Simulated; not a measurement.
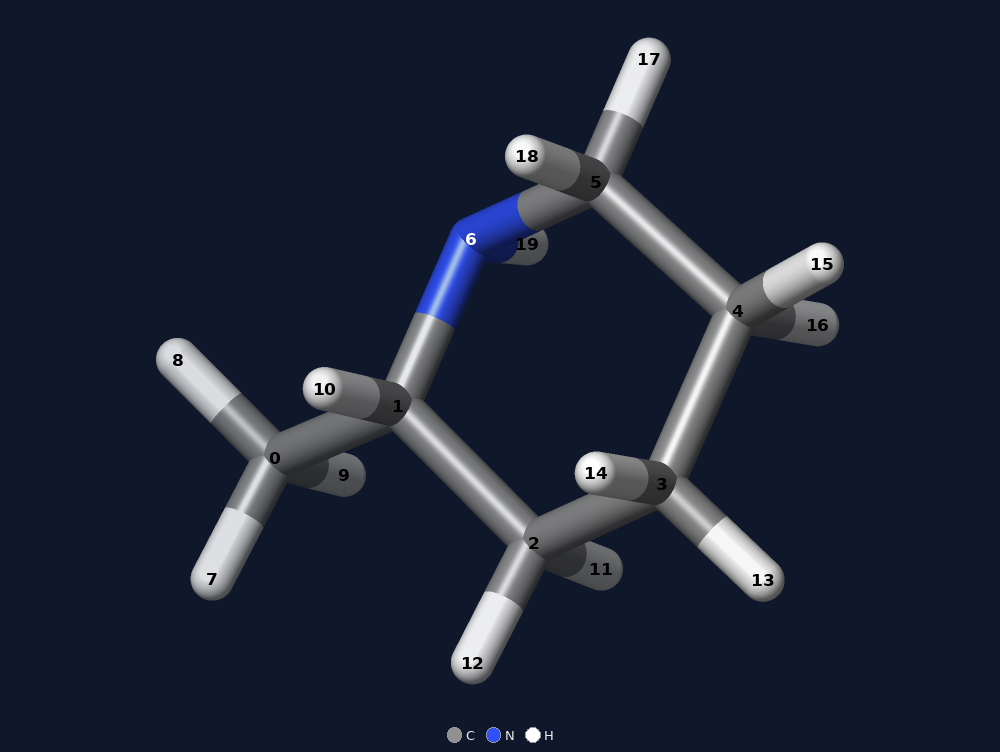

The structure as it stands in the input. Atoms are numbered from 0, in the order of the input.

The calculation was set up as follows.

```yaml
crystal:
  periodic: [false, false, false]
  atoms:
    - {symbol: C, position_ang: [1.050651, -1.852968, -1.160406]}
    - {symbol: C, position_ang: [0.723442, -0.692484, -0.244288]}
    - {symbol: C, position_ang: [0.318300, 0.556499, -1.025880]}
    - {symbol: C, position_ang: [-0.081751, 1.689849, -0.091626]}
    - {symbol: C, position_ang: [-1.150575, 1.227809, 0.888137]}
    - {symbol: C, position_ang: [-0.694969, -0.034217, 1.610599]}
    - {symbol: N, position_ang: [-0.282844, -1.107306, 0.723690]}
    - {symbol: H, position_ang: [1.849601, -1.590281, -1.857306]}
    - {symbol: H, position_ang: [1.361240, -2.724696, -0.581838]}
    - {symbol: H, position_ang: [0.173505, -2.133363, -1.753513]}
    - {symbol: H, position_ang: [1.622824, -0.443928, 0.338266]}
    - {symbol: H, position_ang: [-0.527571, 0.299793, -1.678210]}
    - {symbol: H, position_ang: [1.137905, 0.869473, -1.681491]}
    - {symbol: H, position_ang: [-0.427408, 2.555754, -0.663566]}
    - {symbol: H, position_ang: [0.800991, 2.020536, 0.470510]}
    - {symbol: H, position_ang: [-1.380684, 2.016111, 1.612302]}
    - {symbol: H, position_ang: [-2.079792, 1.015306, 0.344211]}
    - {symbol: H, position_ang: [-1.482123, -0.411927, 2.269030]}
    - {symbol: H, position_ang: [0.159829, 0.209698, 2.254702]}
    - {symbol: H, position_ang: [-1.090560, -1.469627, 0.226668]}
basis:
  gaussian: {orbitals: "6-31G*"}
hamiltonian: {xc: {name: PBE}, dispersion: d3bj}
md: {timestep: 0.5 fs, n_steps: 20, ensemble: nve, temperature: 300, initial_velocities: maxwell_boltzmann, seed: 84}
```

It was started with:

```sh
dft run in.yaml --threads 2 --pin off --events-out ev --progress --plain --max-ram 32768MiB --backend cpu
```

Output (its end):

```
mean field -7913.10693413 eV, -290.8013161328 hartree, gradient 1.3e-5 eV, S^2 0.000000; 1 other end points of the search recorded, 0 dependent functions left out
the calculation of the forces begins
reference -7913.10696051 eV, -290.8013171021 hartree; 28, 28 occupied and 103, 103 virtual orbitals, 1754 factors
md step    20: t =    10.00 fs  T =   174.4 K  F+E_penalty+E_count = -7913.59777163 eV  E_kin = 0.405804 eV  conserved = -7913.19196769 eV  (49 SCF iters)
Total energy: -7913.59779800 eV, -290.8193550473 hartree
Atom 0 at     1.027435    -1.866395    -1.176655 Å, force     1.078619     0.146085    -0.703079 eV/Å
Atom 1 at     0.738046    -0.688374    -0.269834 Å, force    -1.240139    -0.008148    -0.396098 eV/Å
Atom 2 at     0.347222     0.571803    -1.079260 Å, force    -0.998776    -0.160559     1.455809 eV/Å
Atom 3 at    -0.058345     1.693341    -0.096666 Å, force    -0.504148    -1.317908     0.692424 eV/Å
Atom 4 at    -1.193559     1.223122     0.889013 Å, force     1.689766     0.146814     0.570780 eV/Å
Atom 5 at    -0.739500    -0.054386     1.645297 Å, force    -0.653421     0.417919    -0.695880 eV/Å
Atom 6 at    -0.249466    -1.081084     0.766048 Å, force     0.996407    -0.725669    -0.260907 eV/Å
Atom 7 at     1.924768    -1.632340    -1.815443 Å, force    -0.611607    -0.063747     0.200624 eV/Å
Atom 8 at     1.327944    -2.693376    -0.557718 Å, force     0.173259    -0.885037     0.513396 eV/Å
Atom 9 at     0.227801    -2.223390    -1.841362 Å, force    -0.339063     0.294236     0.005361 eV/Å
Atom 10 at     1.664221    -0.504343     0.253354 Å, force     0.767267     0.439006     0.557961 eV/Å
Atom 11 at    -0.536387     0.326190    -1.689191 Å, force    -0.132281    -0.095298    -0.203415 eV/Å
Atom 12 at     1.134031     0.857085    -1.752412 Å, force     0.813559     0.370182    -0.564488 eV/Å
Atom 13 at    -0.399786     2.562460    -0.599909 Å, force    -0.513340     1.216574    -0.930205 eV/Å
Atom 14 at     0.787622     2.038674     0.507489 Å, force     0.438642    -0.143594     0.199371 eV/Å
Atom 15 at    -1.255052     1.985284     1.669715 Å, force    -0.471094     0.563421     0.114487 eV/Å
Atom 16 at    -2.158144     1.122367     0.403247 Å, force    -0.487819    -0.183892    -0.376346 eV/Å
Atom 17 at    -1.566467    -0.503174     2.240363 Å, force     0.221851     0.255516    -0.015136 eV/Å
Atom 18 at     0.063037     0.230596     2.328102 Å, force     0.347521     0.129242     0.423194 eV/Å
Atom 19 at    -1.037736    -1.534337     0.335171 Å, force    -0.575202    -0.395144    -0.587854 eV/Å
Dipole moment:    -0.095065     0.097172    -0.123397 e Å
```

The run converged.

Cost: the calculation behind this (20 atoms in its input) took 61 s on 2 threads of AMD EPYC 7R13. The host was shared, and the program was a development build.
